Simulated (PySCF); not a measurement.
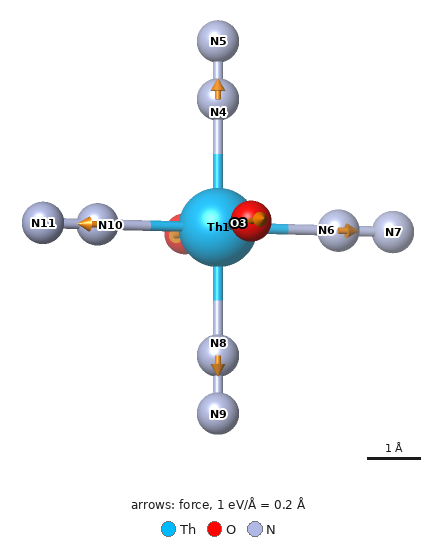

Starting geometry of ThN8O2 with the computed forces as orange arrows. Style: ball-and-stick. Shown at a tilt.

Method: RKS r2SCAN, Th Stuttgart RSC 1997 with ECP60, O def2-SVP, N def2-SVP; non-relativistic Hamiltonian with scalar-relativistic core potentials; density fitting in PySCF 2.14.0. (symmetry kept (D4h))

What follows when this structure is relaxed?

It isn't relaxed: the largest force vector, on O atoms, is 3.70 eV/Å. The final displacements follow the starting forces only in part (cosine between the two patterns 0.52). The energy falls by 1.497 eV in 8 geometry steps. The largest force component goes from 3.7 to 0.003 eV/Å. The largest moves after the best rigid fit, 0.38 Å, are those of N atoms. Largest moves by element: N 0.38 Å, O 0.09 Å. Th stays in place. Among the contacts that change: N–Th 2.450 → 2.831 Å, O–Th 1.825 → 1.919 Å, N–N 1.110 → 1.104 Å. The run took 2.4 min on 4 threads of Arm Neoverse V2, with other jobs on the host, peak memory 2.6 GiB.
